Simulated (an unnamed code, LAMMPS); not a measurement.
# How settings change the result for glassy 29TiO2-71Al2O3 (mol %) (137 atoms), part 3 of 4

Aim: see how far forces, energy, pressure and gap of glassy 29TiO2-71Al2O3 (mol %) (137 atoms) move when the settings change, and what each change costs. A setting counts as converged where the r.m.s. difference of forces stays under 1 % of the r.m.s. force.

unnamed code; Kohn-Sham DFT, PBE, PAW (set soft_2), plane waves.

The cell: 9 Ti, 44 Al and 84 O. The quench rate of 1000 K/ps is orders of magnitude faster than experiment. The network of bonds at the start is that of the classical potential that made the cell. Only the Γ point is sampled in the main run, in a cell whose shortest periodic width is 11 Å.

So far. Step 7 (Cutoff 600 eV): Forces differ from the reference by 0.94 meV/Å r.m.s., 0.091 % of their size, well within a tolerance of 1 %; the energy by -3.8 meV/atom. It took 25 s and 11 cycles; the reference's time can't be set against it, since the two runs asked for unlike analyses. Step 8 (Functional BLYP): Forces differ from the reference by 73 meV/Å r.m.s., 7.1 % of their size; the pressure by +3.0 GPa and the gap by -0.072 eV.

### 9. R2SCAN+rVV10 (500 eV)

The model changes to r2SCAN+rVV10: the semilocal functional is swapped along with the treatment of dispersion, so the differences belong to both. Besides, the cutoff goes from 420 to 500 eV.

This step: Kohn-Sham DFT, r2SCAN+rVV10, PAW (set soft_2), plane waves (unnamed code).

Contents of input.yaml:

```yaml
crystal:
  lattice:
    - [11.39863, 0.0, 0.0]
    - [0.0, 11.39863, 0.0]
    - [0.0, 0.0, 11.39863]
  atoms:
    [... the 137 atom lines of step 3 ...]
kpoints:
  mp_grid: { grid: [1, 1, 1] }
hamiltonian:
  xc: r2scan
  dispersion: rvv10
scf:
  occupations: { method: fixed }
output:
  forces: true
  stress: true
  populations: true
  dos:
    method: { smearing: { sigma: 0.15 } }
    de: 0.1
    projected: { site_lists: { Al: [Al], O: [O], Ti: [Ti] } }
  eigenvalues: true
```

Run with:

```sh
> dft run input.yaml --threads 8 --pin off --max-ram 15872MiB --backend cpu --events-out ev --progress --plain --runs-dir out
```

Numbers of over 12 decimals in the logs are rounded to 6 here.

Log:

```text
[...]
Crystal: 137 atoms, lattice volume = 1481.010 Å³
Basis set: ecut = 500 eV, 37529 PW (Γ), exchange–correlation on 384×384×384 points (64 copies of the dense FFT grid, shifted against one another)
Bands: 509, of which v1, the nominal top of the filled ones, is band 372 counted from 1 (371 counted from 0)
Symmetry: 1 space group operations
[...]
k-points: 1
[... 4 lines on functional and potentials left out ...]
rVV10 density: all electrons in the spheres
[...]
SCF iter   1: F=—  HF=-94224.458132 eV  |F-HF|=—  |Δ(HF+E_count)|=         —  Δρ=1.29e-2  dr2=3.35e0  dr2_τ=8.99e0  ethr=1.77e-3  ⟨swp⟩=5.0  Hψ=1805  notcnv=0  defer=134
[...]
SCF iter  11: F=—  HF=-94228.644912 eV  |F-HF|=—  |Δ(HF+E_count)|=   3.27e-7  Δρ=4.70e-6  dr2=3.97e-7  dr2_τ=4.04e-8  ethr=1.39e-10  ⟨swp⟩=2.0  Hψ=752  notcnv=0  defer=128
SCF iter  12: F=-94228.644912 eV  HF=-94228.644912 eV  |F-HF|=2.76e-10  |Δ(HF+E_count)|=   1.43e-8  Δρ=1.41e-6  dr2=4.04e-8  dr2_τ=3.22e-9  ethr=1.34e-11  ⟨swp⟩=14.0  Hψ=3275  notcnv=0
SCF 1 converged in 12 iterations: F = -94228.644912 eV  dr2 = 4.04e-8
[...]
SCF converged after 12 iterations
Free energy (F): -94228.644912 eV
[...]
Internal energy: -94228.644912 eV  (E = F + TS)
E sigma→0 (E₀):  -94228.644912 eV
Fermi energy:    6.139860 eV
[...]
Σ components = -94228.644912   (vs F -94228.644912, Δ=0.00e0)
--- Forces (eV/Å), atoms counted from 1 ---
  atom   1  Ti    -0.50151845     0.69035741     0.19281934
  atom   2  Ti    -1.77954695    -2.67219041     0.34765727
  atom   3  Ti    -1.47463770    -0.01433080     1.51484954
  atom   4  Ti    -1.53124627    -0.73572265     1.82399942
[...]
atom 137  O      0.70447025    -1.23395819    -0.00503456
  max |Σ_I F_I| component: 6.93e-5 eV/Å
--- Stress (GPa, compression-positive) ---
        6.092483       0.159634       0.556122
        0.159637       5.843384       1.537097
        0.556099       1.537100       3.122365
  P = ⅓ Tr σ = 5.0194 GPa (50.194 kbar)
--- Band table (eV) ---
[...]
--- Löwdin populations: 137 sites ---
  site symbol       q [e]
     0     Ti     10.4279
     1     Ti     10.5560
     2     Ti     10.4598
[...]
136      O      6.9202
  spilling = 0.007390 (of n_electrons = 744.000000)
```

It took 97 s on 8 threads of Intel Xeon Platinum 8488C (Sapphire Rapids), shared host; peak memory 5.7 GiB.

Keys that differ from the reference: hamiltonian.dispersion = "rvv10" and hamiltonian.xc = "r2scan".

Forces differ from the reference by 74 meV/Å r.m.s., 7.2 % of their size; the pressure by -6.2 GPa and the gap by +0.32 eV. It took 97 s and 12 cycles; the reference's time can't be set against it, since the two runs asked for unlike analyses.

### 10. A run with a doubtful setting

A doubtful change is made on purpose, to see how the program answers.

This step: Kohn-Sham DFT, PBE+U, PAW (set soft_2), plane waves (unnamed code).

input.yaml, the sections that differ from step 9:

```yaml
hamiltonian:
  xc: pbe
  hubbard: { sites: [{ species: Al, l: f, u_eff: 30.0 }] }
scf:
  occupations: { method: fixed }
  max_iter: 75
output:
  forces: true
# crystal, kpoints: as in step 9
```

Log:

```text
Error: inconsistent input (hamiltonian.hubbard.sites[].l, hamiltonian.hubbard.sites[].shell): the file of Al doesn't list 4f, and it can't be added: PBE doesn't bind the shell 4f of the free atom, whose level lies at +1.02 eV. Type an atom or ion with it (hamiltonian.pseudopotentials.projection_atoms), take another file or name another shell
```

Wall time 0.08 s (8 threads); peak memory 0.098 GiB.

The run ended with an error.

The program's message: “Error: inconsistent input (hamiltonian.hubbard.sites[].l, hamiltonian.hubbard.sites[].shell): the file of Al doesn't list 4f, and it can't be added: PBE doesn't bind the shell 4f of the free atom, who …”

The fault in the input: a U on a shell that isn't there (hamiltonian.hubbard = {"sites": [{"species": "Al", "l": "f", "u_eff": 30.0}]}). The fix is to take out hamiltonian.hubbard.

### 11. With scf.mixing.preconditioner = "local_kerker"

Changed here: scf.mixing.preconditioner = "local_kerker".

This step: Kohn-Sham DFT, PBE, PAW (set soft_2), plane waves (unnamed code).

input.yaml, the sections that differ from step 10:

```yaml
hamiltonian:
  xc: pbe
scf:
  occupations: { method: fixed }
  mixing: { preconditioner: local_kerker }
output:
  forces: true
  stress: true
  populations: true
  dos:
    method: { smearing: { sigma: 0.1 } }
    de: 0.1
    projected: { site_lists: { Al: [Al], O: [O], Ti: [Ti] } }
  eigenvalues: true
# crystal, kpoints: as in step 10
```

Log:

```text
[...]
Crystal: 137 atoms, lattice volume = 1481.010 Å³
Basis set: ecut = 420 eV, 28887 PW (Γ), exchange–correlation on 160×160×160 points (8 copies of the dense FFT grid, shifted against one another)
Bands: 509, of which v1, the nominal top of the filled ones, is band 372 counted from 1 (371 counted from 0)
Symmetry: 1 space group operations
[...]
k-points: 1
[...]
SCF iter   1: F=—  HF=-93981.430043 eV  |F-HF|=—  |Δ(HF+E_count)|=         —  Δρ=3.91e-3  dr2=3.07e-1  ethr=1.77e-3  ⟨swp⟩=5.0  Hψ=1794  notcnv=0  defer=133
SCF iter   2: F=—  HF=-93981.393557 eV  |F-HF|=—  |Δ(HF+E_count)|=   3.65e-2  Δρ=1.93e-3  dr2=7.62e-2  ethr=4.13e-5  ⟨swp⟩=3.0  Hψ=956  notcnv=0  defer=135
[...]
SCF iter   9: F=—  HF=-93981.383741 eV  |F-HF|=—  |Δ(HF+E_count)|=   6.65e-8  Δρ=3.84e-6  dr2=2.03e-7  ethr=1.85e-10  ⟨swp⟩=2.0  Hψ=747  notcnv=0  defer=133
SCF iter  10: F=-93981.383741 eV  HF=-93981.383741 eV  |F-HF|=1.79e-8  |Δ(HF+E_count)|=   2.50e-8  Δρ=1.38e-6  dr2=2.69e-8  ethr=1.34e-11  ⟨swp⟩=16.0  Hψ=2952  notcnv=0
SCF 1 converged in 10 iterations: F = -93981.383741 eV  dr2 = 2.69e-8
[...]
SCF converged after 10 iterations
Free energy (F): -93981.383741 eV
[...]
Internal energy: -93981.383741 eV  (E = F + TS)
E sigma→0 (E₀):  -93981.383741 eV
Fermi energy:    6.508108 eV
[...]
Σ components = -93981.383741   (vs F -93981.383741, Δ=0.00e0)
--- Forces (eV/Å), atoms counted from 1 ---
  atom   1  Ti    -0.51752294     0.66220643     0.15012384
  atom   2  Ti    -1.70008168    -2.60864356     0.39308170
  atom   3  Ti    -1.44387454     0.01005036     1.46361646
  atom   4  Ti    -1.50492837    -0.71761742     1.79474117
[...]
atom 137  O      0.87055812    -1.26956751    -0.05205911
  max |Σ_I F_I| component: 2.40e-5 eV/Å
--- Stress (GPa, compression-positive) ---
       12.220452       0.166041       0.529271
        0.166029      11.992818       1.328419
        0.529285       1.328410       9.337359
  P = ⅓ Tr σ = 11.1835 GPa (111.835 kbar)
--- Band table (eV) ---
[...]
--- Löwdin populations: 137 sites ---
  site symbol       q [e]
     0     Ti     10.5149
     1     Ti     10.6350
     2     Ti     10.5478
[...]
136      O      6.8878
  spilling = 0.007110 (of n_electrons = 744.000000)
```

Run time: 14 s. Hardware: 8 threads; peak memory 2.4 GiB; 93 s of CPU time.

Forces differ from the reference by 0.018 meV/Å r.m.s., 0.0018 % of their size, well within a tolerance of 1 %.

### 12. What each setting buys

Differences are against the plane-wave reference (Kohn-Sham DFT, PBE, PAW (set soft_2), plane waves), whose r.m.s. force component is 1.03 eV/Å. Energies are set beside the reference only for runs with its functional, potentials and electron count. The program adds a Pulay correction for the finite basis to its stress, so pressure follows the cutoff otherwise than in a code without one. Times are for 8 threads of Intel Xeon Platinum 8488C (Sapphire Rapids), shared host. The reference's time includes grids, which some other runs skip.

```tsv
run	Δ force, r.m.s. (meV/Å)	share of r.m.s. force (%)	Δ energy (meV/atom)	Δ pressure (GPa)	Δ gap (eV)	cycles	time	host memory (GiB)
reference	-	-	-	-	-	11	16 s	2.4
spin polarised §	0.021	0.002	0	0	-1.0e-4	16	84 s	3.6
JTH PAW set (1380 eV)	44.5	4.32	-	0.751	-0.0083	17	89 s	13
k-mesh 2×2×2	4.16	0.403	-0.831	0.0114	5.0e-4	11	2.5 min	12
cutoff 600 eV	0.936	0.0907	-3.82	0.0038	2.0e-4	11	25 s	3.7
functional BLYP	73.1	7.09	-	2.97	-0.0721	13	17 s	2.4
r2SCAN+rVV10 (500 eV)	73.8	7.16	-	-6.16	0.316	12	97 s	5.7
scf.mixing.preconditioner = "local_kerker"	0.018	0.0018	0	0	-1.0e-4	10	14 s	2.4
```

§ No starting moments were typed, so this run doesn't test for magnetism.

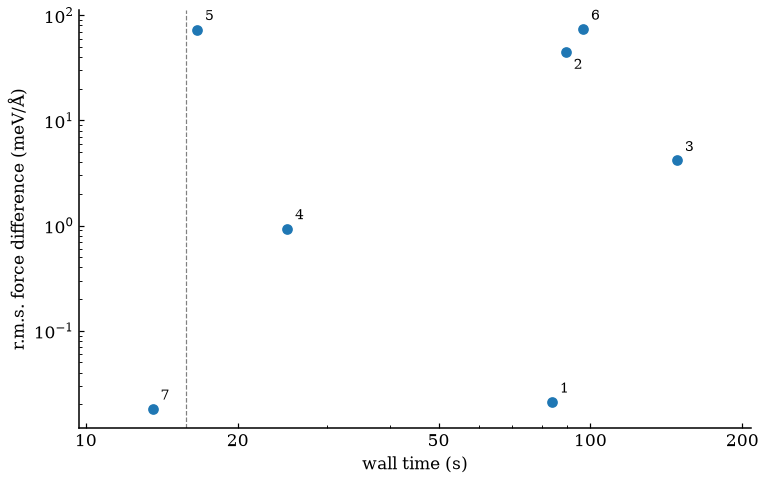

Force difference from the reference against wall time; the dashed line marks the reference's time. Points: 1 spin polarised; 2 JTH PAW set (1380 eV); 3 k-mesh 2×2×2; 4 cutoff 600 eV; 5 functional BLYP; 6 r2SCAN+rVV10 (500 eV); 7 scf.mixing.preconditioner = "local_kerker".

### 13. The reference in detail

The comparisons rest on this run, so its electronic structure is set out here.

Neighbours are counted within 2.38 Å (O-Al), 2.64 Å (O-Ti).

Length of the force by element and coordination:

```tsv
element	coordination	atoms	mean length of the force (eV/Å)	spread	least	most
Al	all	44	1.85	0.796	0.384	4.22
Al	4	24	1.90	0.695	0.810	3.60
Al	5	20	1.79	0.899	0.384	4.22
O	all	84	1.44	0.669	0.124	3.41
O	2	13	1.91	0.840	0.552	3.41
O	3	66	1.38	0.599	0.124	3.33
O	4	5	0.999	0.358	0.632	1.62
Ti	all	9	2.08	0.972	0.831	3.75
Ti	4	1	3.14	0	3.14	3.14
Ti	5	4	2.23	1.11	0.854	3.75
Ti	6	4	1.66	0.634	0.831	2.45
```

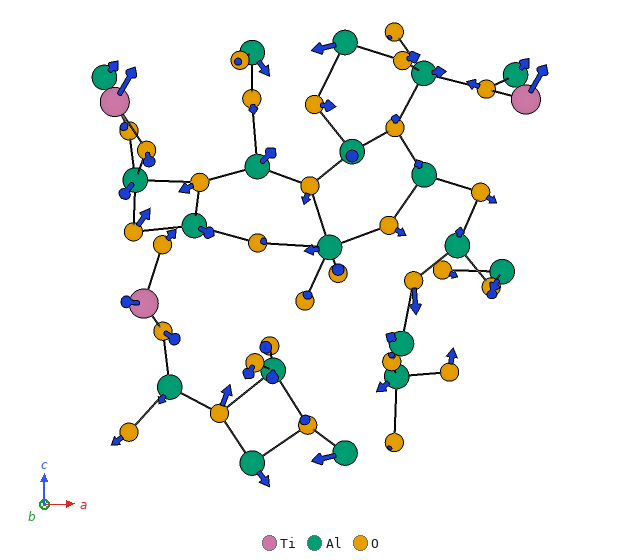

Forces as arrows; the longest in the cell is 4.22 eV/Å. Drawn is a slice 4 Å thick, seen along the normal of the ac plane.

Intrinsic-atomic-orbital charges by element and coordination:

```tsv
element	coordination	atoms	mean charge (e)	spread	least	most
Al	all	44	1.33	0.0295	1.27	1.39
Al	4	24	1.34	0.0291	1.27	1.39
Al	5	20	1.31	0.0204	1.28	1.34
O	all	84	-0.849	0.0712	-0.962	-0.651
O	2	13	-0.810	0.0956	-0.962	-0.651
O	3	66	-0.857	0.064	-0.941	-0.713
O	4	5	-0.839	0.0486	-0.889	-0.749
Ti	all	9	1.44	0.0394	1.35	1.50
Ti	4	1	1.35	0	1.35	1.35
Ti	5	4	1.45	0.0157	1.43	1.47
Ti	6	4	1.45	0.0316	1.42	1.50
```

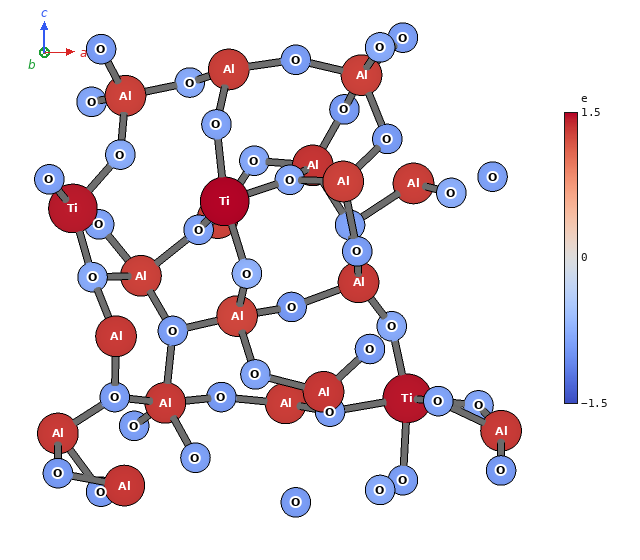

Atoms coloured by intrinsic-atomic-orbital charge. Drawn is a slice 4 Å thick, seen along the normal of the ac plane. Bonds to atoms that aren't drawn are left out.

States in the cell by windows of 1 eV, zero at the Fermi level; the larger projections on atomic orbitals stand beside the total:

```tsv
from (eV)	to (eV)	total	O p	Ti d	Al p
-10	-8	0.0	0.0	0.0	0.0
-8	-7	21.8	16.4	0.6	1.2
-7	-6	46.6	35.1	1.4	3.8
-6	-5	64.6	49.9	3.0	7.1
-5	-4	82.7	67.3	4.5	6.9
-4	-3	92.7	80.1	4.2	4.8
-3	-2	94.5	86.4	2.7	2.7
-2	-1	70.9	66.4	1.5	1.4
-1	0	29.2	27.5	0.5	0.6
0	1	1.0	0.9	0.0	0.0
1	2	3.9	0.5	3.2	0.1
2	3	26.2	3.8	20.6	0.6
3	4	25.1	3.8	17.7	0.9
4	5	22.8	3.9	12.9	2.0
```

With fixed occupations the program's Fermi level is the highest filled level; weight inside the gap is the broadening of levels at its edges.

Between -26 and -10 eV lie 168 more states.

The stored curve holds about 672 of the 744 electrons; the rest, give or take the few that broadening carries across the Fermi level, lie in deeper levels below its range.

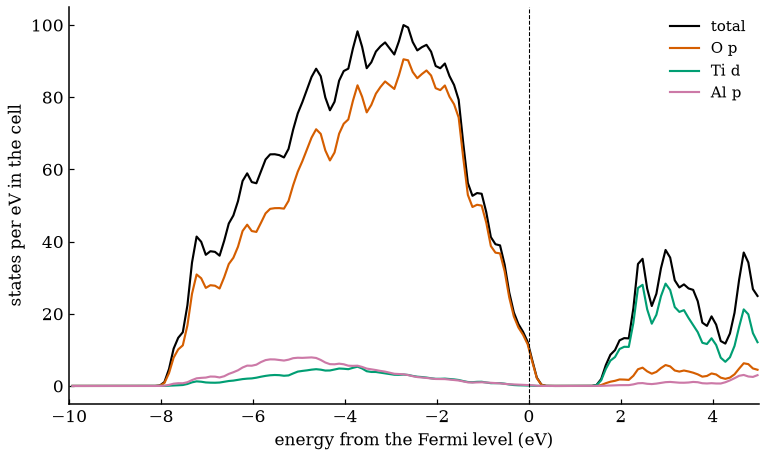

Total and projected density of states, with the broadening of the input.

The levels nearest the highest filled one (over half full), pooled over k-points and spins:

```tsv
level less the highest filled one (eV)	occupation
-0.535	2
-0.460	2
-0.368	2
-0.266	2
-0.138	2
0	2
1.75	0
1.97	0
2.08	0
2.30	0
2.36	0
2.40	0
```

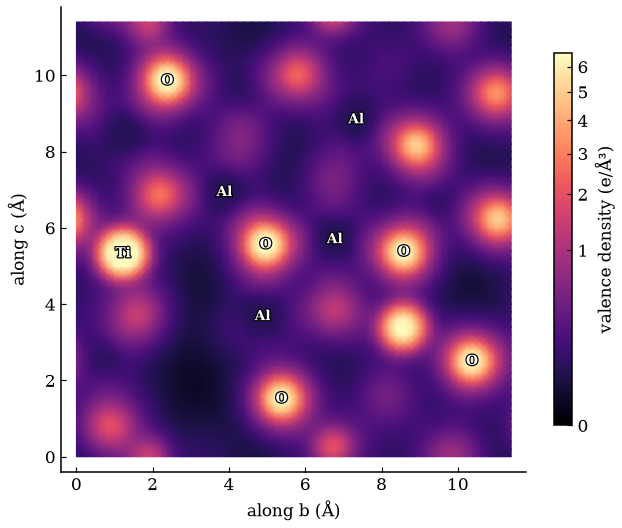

Valence density in the bc plane at fractional x = 0.346, with atoms of Ti and Al and O within 0.2 Å of it. It is the smooth field of the valence electrons, not physical close to the nuclei. The map starts off the cell's origin, so that atoms lie inside it. The colour scale is stretched toward low values.

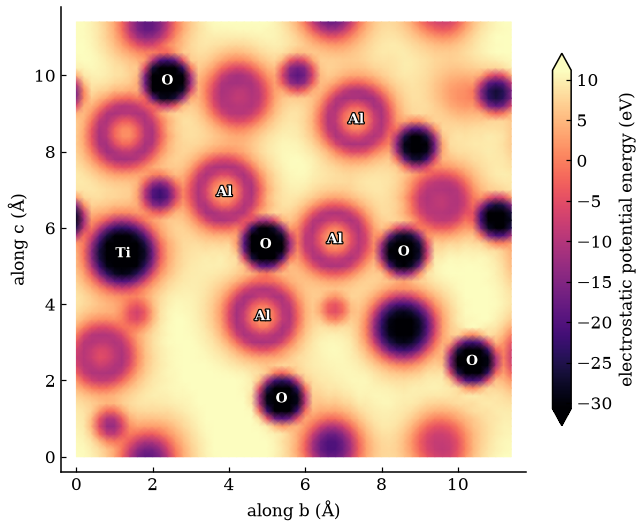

Electrostatic potential energy in the bc plane at fractional x = 0.346, with atoms of Ti and Al and O within 0.2 Å of it. With pseudopotentials it is smooth inside the atoms' cores, unlike the true potential. The map starts off the cell's origin, so that atoms lie inside it.

Mean intrinsic-atomic-orbital charges: Al +1.33, O -0.85, Ti +1.44 e. The largest share in the top eV of filled states is O p (95 % of the projected weight), and in the lowest eV of empty states Ti d (81 % of the projected weight).

[end of part 3 of 4]

[Logs are printed without paths, hosts, clocks, repeated set-up lines and the standing remarks that a program may print on its own settings, such as how far it seeks lower states.]

[Hosts, paths, dates, database ids (printed as entryN), source tags and the programs' standing remarks are cut or masked in the printed files.]
